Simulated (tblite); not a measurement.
## Geometry relaxation of Si2HSCl2F3

The run: geometry relaxation of Si2HSCl2F3. Method and program: GFN2-xTB geometry optimisation, gas phase (tblite 0.8.0).

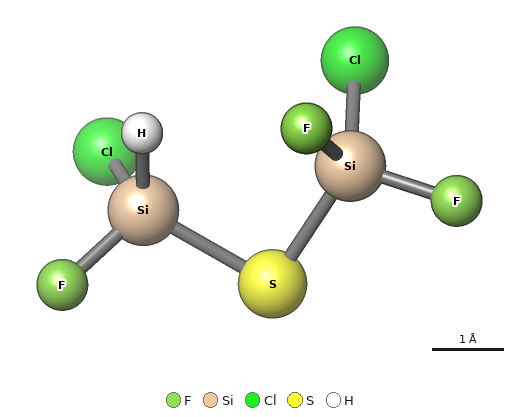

**Figure 1.** The starting structure (ball-and-stick view, seen at a tilt). Bond lengths as drawn: Cl–Si 2.04 to 2.05 Å, F–Si 1.59 to 1.61 Å, H–Si 1.49 Å and S–Si 2.11 to 2.12 Å.

## Input
```
{"job": {"xc": "GFN2-xTB", "basis": "xTB", "kind": "relax"}, "charge": 0, "multiplicity": 1}
F      2.620100     1.164300     0.633400
Si     1.463500     0.170400     0.115100
Cl     2.356600    -1.292100    -1.011400
S      0.123900     1.277800    -1.089800
Si    -1.524500     0.101400    -0.453400
F     -2.868000     0.828600    -0.959600
F     -1.562900     0.013300     1.132000
Cl    -1.461700    -1.766600    -1.267900
H      0.866600    -0.491100     1.306500
```

The first line tells a small driver script what to run in tblite; the rest is the geometry in Å.

Launched with:
```bash
OMP_NUM_THREADS=1 python <driver script> task.json out
```

## Output
```
step      E/eV     max force
  0    -838.51128    1.769
  1    -838.60928    0.992
  2    -838.66535    0.574
  3    -838.67669    0.433
  4    -838.70477    0.388
  5    -838.71554    0.374
  6    -838.73178    0.273
  7    -838.73650    0.176
  8    -838.74026    0.172
  9    -838.74298    0.231
 10    -838.74763    0.313
 11    -838.75432    0.378
 12    -838.76307    0.402
 13    -838.77164    0.360
 14    -838.77761    0.226
 15    -838.77975    0.109
 16    -838.78085    0.100
 17    -838.78227    0.117
 18    -838.78374    0.158
 19    -838.78561    0.162
 20    -838.78738    0.110
 21    -838.78852    0.076
 22    -838.78895    0.046
 23    -838.78916    0.046
 24    -838.78945    0.059
 25    -838.78991    0.076
 26    -838.79052    0.082
 27    -838.79103    0.067
 28    -838.79130    0.035
 29    -838.79130    0.035
 30    -838.79138    0.032
 31    -838.79187    0.055
 32    -838.79199    0.051
 33    -838.79217    0.030
 34    -838.79226    0.030
 35    -838.79246    0.059
 36    -838.79277    0.092
 37    -838.79336    0.119
 38    -838.79415    0.114
 39    -838.79503    0.084
 40    -838.79579    0.077
 41    -838.79633    0.088
 42    -838.79696    0.113
 43    -838.79805    0.126
 44    -838.79971    0.157
 45    -838.80138    0.168
 46    -838.80276    0.136
 47    -838.80390    0.082
 48    -838.80434    0.072
 49    -838.80467    0.056
 50    -838.80529    0.056
 51    -838.80581    0.078
 52    -838.80633    0.078
 53    -838.80687    0.071
 54    -838.80746    0.058
 55    -838.80792    0.059
 56    -838.80815    0.044
 57    -838.80831    0.044
 58    -838.80855    0.058
 59    -838.80893    0.070
 60    -838.80952    0.097
 61    -838.81020    0.095
 62    -838.81073    0.077
 63    -838.81103    0.061
 64    -838.81130    0.046
 65    -838.81157    0.037
 66    -838.81192    0.047
 67    -838.81241    0.055
 68    -838.81306    0.062
 69    -838.81361    0.065
 70    -838.81402    0.048
 71    -838.81422    0.026
 72    -838.81431    0.026
 73    -838.81440    0.029
 74    -838.81453    0.034
 75    -838.81472    0.049
 76    -838.81494    0.034
 77    -838.81513    0.029
 78    -838.81522    0.023
 79    -838.81525    0.021
 80    -838.81530    0.022
 81    -838.81540    0.020
 82    -838.81558    0.024
 83    -838.81578    0.025
 84    -838.81592    0.024
 85    -838.81602    0.024
 86    -838.81608    0.022
 87    -838.81617    0.021
 88    -838.81634    0.025
 89    -838.81663    0.030
 90    -838.81697    0.031
 91    -838.81717    0.057
 92    -838.81744    0.031
 93    -838.81762    0.026
 94    -838.81774    0.033
 95    -838.81787    0.037
 96    -838.81817    0.045
 97    -838.81849    0.048
 98    -838.81885    0.048
 99    -838.81912    0.041
100    -838.81920    0.025
101    -838.81925    0.023
102    -838.81931    0.023
103    -838.81937    0.017
104    -838.81943    0.016
105    -838.81946    0.014
106    -838.81949    0.013
107    -838.81950    0.015
108    -838.81951    0.010
109    -838.81952    0.008
110    -838.81953    0.007
111    -838.81953    0.009
112    -838.81954    0.008
113    -838.81954    0.006
114    -838.81955    0.005
115    -838.81955    0.005
116    -838.81956    0.004
```

## Trajectory as extended XYZ (Å, eV, eV/Å), 12 frames, from step=0 to step=116
```
9
Properties=species:S:1:pos:R:3:forces:R:3 step=0 energy=-838.51128
F     2.6201    1.1643    0.6334   -0.3490  -0.1610  -0.1360
Si    1.4635    0.1704    0.1151    1.0550  -1.3290   0.5010
Cl    2.3566   -1.2921   -1.0114   -0.3130   0.6310   0.4330
S     0.1239    1.2778   -1.0898   -0.4310   0.3060   0.0820
Si   -1.5245    0.1014   -0.4534   -0.4960  -0.6070  -1.3250
F    -2.8680    0.8286   -0.9596    0.5510  -0.2750   0.4800
F    -1.5629    0.0133    1.1320   -0.3280   0.0840   0.0270
Cl   -1.4617   -1.7666   -1.2679   -0.1500   0.7910   0.4950
H     0.8666   -0.4911    1.3065    0.4600   0.5590  -0.5570
9
Properties=species:S:1:pos:R:3:forces:R:3 step=10 energy=-838.74763
F     2.6321    1.1705    0.6165    0.0660  -0.0480  -0.0580
Si    1.5561    0.0932    0.1253   -0.1050   0.1180  -0.0460
Cl    2.4028   -1.2823   -1.0297    0.0040   0.0850   0.0550
S     0.1259    1.2923   -0.9950   -0.0400  -0.2750   0.1450
Si   -1.5529    0.0732   -0.5445    0.0220   0.0370   0.0070
F    -2.8905    0.8472   -0.9131    0.0560  -0.0200  -0.0780
F    -1.6878    0.0124    1.0490   -0.0540  -0.0520  -0.0290
Cl   -1.5245   -1.7867   -1.2380   -0.0580   0.1400   0.0100
H     0.9523   -0.4139    1.3343    0.1110   0.0160  -0.0070
9
Properties=species:S:1:pos:R:3:forces:R:3 step=21 energy=-838.78852
F     2.7329    1.1903    0.5162   -0.0030   0.0310  -0.0030
Si    1.6176    0.1009    0.1596   -0.0310   0.0470   0.0080
Cl    2.4609   -1.2440   -1.0243   -0.0070  -0.0680  -0.0180
S     0.1005    1.2304   -0.8855   -0.0140  -0.0200   0.0320
Si   -1.6144    0.0437   -0.5277   -0.0250  -0.0230  -0.0330
F    -2.8689    0.8886   -1.0127    0.0090   0.0060  -0.0010
F    -1.8792   -0.0450    1.0468    0.0260  -0.0260  -0.0360
Cl   -1.6629   -1.7826   -1.2951    0.0230   0.0640   0.0340
H     1.1270   -0.3763    1.4277    0.0220  -0.0110   0.0160
9
Properties=species:S:1:pos:R:3:forces:R:3 step=31 energy=-838.79187
F     2.7291    1.2107    0.4916    0.0180  -0.0010  -0.0090
Si    1.6203    0.1055    0.1655   -0.0150   0.0040  -0.0010
Cl    2.4360   -1.2671   -1.0114   -0.0140  -0.0120  -0.0030
S     0.0941    1.2355   -0.8605    0.0350   0.0260  -0.0020
Si   -1.6186    0.0442   -0.5340   -0.0300  -0.0430  -0.0170
F    -2.8636    0.8996   -1.0231   -0.0090   0.0000   0.0060
F    -1.8880   -0.0673    1.0370   -0.0010  -0.0080   0.0110
Cl   -1.6614   -1.7776   -1.3051    0.0180   0.0210  -0.0060
H     1.1656   -0.3774    1.4447   -0.0010   0.0120   0.0210
9
Properties=species:S:1:pos:R:3:forces:R:3 step=42 energy=-838.79696
F     2.7835    1.1715    0.4344   -0.0200   0.0290  -0.0100
Si    1.6078    0.1160    0.1860   -0.0350   0.0370  -0.0220
Cl    2.3281   -1.3106   -0.9865   -0.0050  -0.0600   0.0000
S     0.0840    1.2621   -0.8336    0.0750   0.0820   0.0210
Si   -1.6167    0.0437   -0.5482    0.0010  -0.0300   0.0200
F    -2.8917    0.8797   -0.9916    0.0230  -0.0070  -0.0310
F    -1.8792   -0.1136    1.0197   -0.0070  -0.0350   0.0390
Cl   -1.5780   -1.7517   -1.3748   -0.0380  -0.0130  -0.0180
H     1.1757   -0.2912    1.4995    0.0050  -0.0020   0.0010
9
Properties=species:S:1:pos:R:3:forces:R:3 step=52 energy=-838.80633
F     2.8310    1.1487    0.3305   -0.0580  -0.0350  -0.0250
Si    1.5903    0.1449    0.2022    0.0210   0.0020   0.0240
Cl    2.1504   -1.4035   -0.9137   -0.0180   0.0610   0.0460
S     0.0669    1.3366   -0.7588    0.0580  -0.0270   0.0210
Si   -1.5875    0.0353   -0.5520   -0.0180   0.0000  -0.0020
F    -2.8819    0.8476   -0.9820   -0.0130   0.0240   0.0100
F    -1.8555   -0.2197    1.0035   -0.0020  -0.0070  -0.0190
Cl   -1.5068   -1.7057   -1.4816   -0.0110  -0.0300  -0.0170
H     1.2066   -0.1782    1.5567    0.0410   0.0120  -0.0380
9
Properties=species:S:1:pos:R:3:forces:R:3 step=63 energy=-838.81103
F     2.8435    1.1501    0.2219    0.0220  -0.0290   0.0040
Si    1.5878    0.1594    0.2418    0.0250   0.0080  -0.0120
Cl    2.0347   -1.4601   -0.8231    0.0120   0.0400   0.0450
S     0.0586    1.3505   -0.6993   -0.0080  -0.0300  -0.0110
Si   -1.5849    0.0226   -0.5832   -0.0120   0.0040   0.0240
F    -2.8785    0.8643   -0.9562   -0.0140  -0.0010  -0.0090
F    -1.8467   -0.3241    0.9549   -0.0140  -0.0040   0.0350
Cl   -1.5061   -1.6756   -1.5887   -0.0090   0.0060  -0.0430
H     1.3051   -0.0811    1.6367   -0.0020   0.0060  -0.0330
9
Properties=species:S:1:pos:R:3:forces:R:3 step=73 energy=-838.81440
F     2.8773    1.1374    0.1572    0.0150   0.0090  -0.0080
Si    1.6036    0.1774    0.2635   -0.0170  -0.0160  -0.0140
Cl    1.9910   -1.4934   -0.7393    0.0240  -0.0110   0.0110
S     0.0486    1.3368   -0.6741   -0.0010   0.0060   0.0070
Si   -1.5966    0.0059   -0.5887   -0.0010   0.0140  -0.0100
F    -2.8873    0.8655   -0.9308   -0.0130   0.0090   0.0090
F    -1.8646   -0.3966    0.9348    0.0130  -0.0110   0.0030
Cl   -1.5304   -1.6299   -1.6935    0.0000  -0.0050  -0.0010
H     1.3720    0.0030    1.6759   -0.0210   0.0040   0.0040
9
Properties=species:S:1:pos:R:3:forces:R:3 step=84 energy=-838.81592
F     2.8795    1.1236    0.1153    0.0090   0.0130   0.0140
Si    1.5988    0.1786    0.2693    0.0040  -0.0010   0.0010
Cl    1.9898   -1.5243   -0.6773   -0.0160   0.0050   0.0100
S     0.0466    1.3366   -0.6762    0.0080  -0.0080   0.0040
Si   -1.5988    0.0065   -0.5945    0.0030  -0.0030  -0.0070
F    -2.8954    0.8752   -0.8904    0.0000  -0.0120   0.0180
F    -1.8410   -0.4496    0.9189    0.0100   0.0130  -0.0170
Cl   -1.5338   -1.5952   -1.7483   -0.0150  -0.0070  -0.0050
H     1.3677    0.0548    1.6882   -0.0030  -0.0010  -0.0170
9
Properties=species:S:1:pos:R:3:forces:R:3 step=94 energy=-838.81774
F     2.8784    1.1262    0.1098   -0.0040  -0.0170  -0.0010
Si    1.5928    0.1884    0.2731    0.0100  -0.0090   0.0170
Cl    1.9713   -1.5549   -0.6045   -0.0050   0.0280  -0.0080
S     0.0567    1.3271   -0.7198    0.0080  -0.0060   0.0040
Si   -1.5916    0.0013   -0.6123    0.0000  -0.0110   0.0050
F    -2.9013    0.8777   -0.8150    0.0080  -0.0140  -0.0140
F    -1.7755   -0.4923    0.8977    0.0180  -0.0050  -0.0120
Cl   -1.5676   -1.5651   -1.8161   -0.0250   0.0170   0.0130
H     1.3503    0.0976    1.6921   -0.0100   0.0160  -0.0050
9
Properties=species:S:1:pos:R:3:forces:R:3 step=105 energy=-838.81946
F     2.8883    1.1083    0.0933    0.0080   0.0040   0.0060
Si    1.5863    0.2014    0.2934   -0.0030   0.0030  -0.0090
Cl    1.9446   -1.5783   -0.5133   -0.0020  -0.0050  -0.0030
S     0.0716    1.3098   -0.7660    0.0020   0.0040  -0.0010
Si   -1.5796   -0.0105   -0.6352    0.0000  -0.0110  -0.0010
F    -2.8987    0.8705   -0.7260   -0.0030   0.0130  -0.0030
F    -1.6766   -0.5700    0.8597   -0.0010  -0.0110   0.0040
Cl   -1.6499   -1.5140   -1.9126    0.0010   0.0000   0.0050
H     1.3276    0.1887    1.7116   -0.0020   0.0030   0.0030
9
Properties=species:S:1:pos:R:3:forces:R:3 step=116 energy=-838.81956
F     2.8892    1.1107    0.1001   -0.0020  -0.0010  -0.0010
Si    1.5868    0.2019    0.2912    0.0030   0.0020   0.0000
Cl    1.9478   -1.5763   -0.5178    0.0000  -0.0010  -0.0010
S     0.0719    1.3082   -0.7697    0.0010   0.0000   0.0000
Si   -1.5800   -0.0112   -0.6342    0.0000  -0.0020   0.0000
F    -2.8951    0.8759   -0.7261    0.0000   0.0010   0.0000
F    -1.6776   -0.5729    0.8600    0.0000   0.0010   0.0010
Cl   -1.6536   -1.5181   -1.9073    0.0000   0.0000  -0.0010
H     1.3241    0.1878    1.7087   -0.0020   0.0000   0.0020
```

## Key numbers

| quantity | value |
| --- | --- |
| outcome | converged |
| total energy | −838.8196 eV |
| hardware | 1 CPU thread, shared host |
| wall time | 1.4 s |
| peak memory | 0.18 GiB |

Hardware used: one thread of Intel Xeon Platinum 8488C. The machine was shared with other jobs.
